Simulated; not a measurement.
# Relaxation around a Cu interstitial in InP

A Cu interstitial in InP, a crystal with space group F4̄3m: neutral, in a supercell of 55 atoms whose total spin moment was set to 1 μB. The atoms were relaxed with r²SCAN.

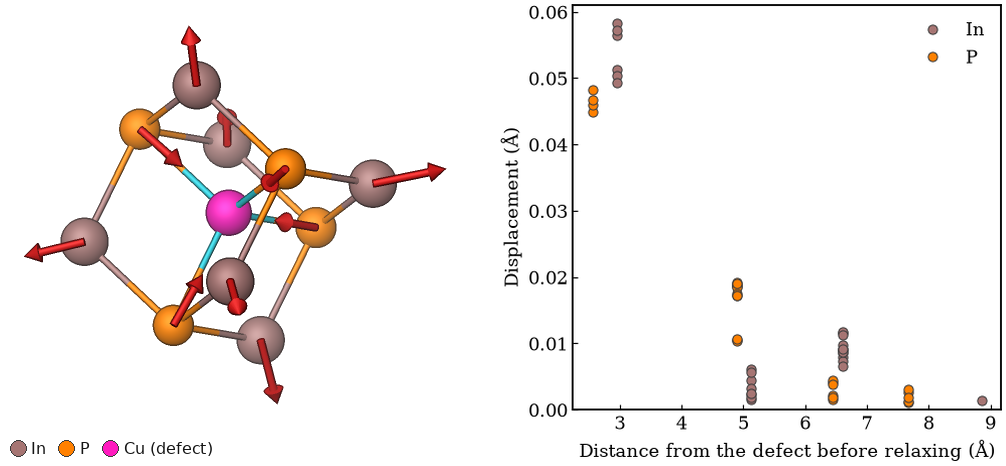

Left: the surroundings of the defect before relaxing, with arrows 26 times as long as the displacements. Right: how far each other atom moves.

The nearest neighbours of the Cu atom are four P. Their distance from it shrinks from 2.56 to 2.51 Å on average. The largest displacement of another atom is 0.06 Å; beyond 6.3 Å, half the shortest distance between a defect and its periodic image, no atom moves by more than 0.02 Å.

Measured cost: 33 min on 4 threads of Arm Neoverse V1, shared host (relaxation of atoms, r2SCAN, spin-polarised, In27CuP27, 55 atoms, k-mesh 2×2×2, cutoff 500 eV).
